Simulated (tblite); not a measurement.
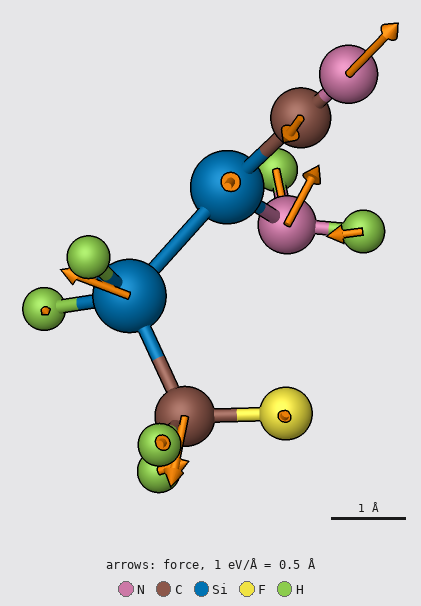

Starting geometry of C₂H₆FN₂Si₂ (multiplicity 2) with the computed forces as orange arrows. A ball-and-stick model, seen from a free direction.

All numbers below come from GFN2-xTB geometry optimisation, gas phase (tblite). 

### Is this structure relaxed? If not, where do the atoms go?

It isn't relaxed: the largest force vector, on an N atom, is 2.53 eV/Å. The final displacements have little in common with the starting forces (cosine between the two patterns −0.03). An N atom moves most after the best rigid fit: 2.54 Å. Largest moves by element: N 2.54 Å, H 1.94 Å, C 1.49 Å, F 1.37 Å, Si 0.73 Å. Near-neighbour distances that change, for instance: Si–Si 2.198 → 2.290 Å, C–Si 1.847 → 1.926 Å, C–Si 1.801 → 1.858 Å, H–N 1.057 → 1.006 Å. Among the angles between lasting bonds that change: Si–Si–H 110.4° → 126.5°, Si–N–H 107.7° → 123.3°, Si–Si–C 116.1° → 102.5°. Among other motions, groups turn about C–Si by about 20°. Over 181 geometry steps the energy falls by 61.8 kJ/mol. Cost: 1.1 s on 1 thread of Arm Neoverse V2, on a shared host.
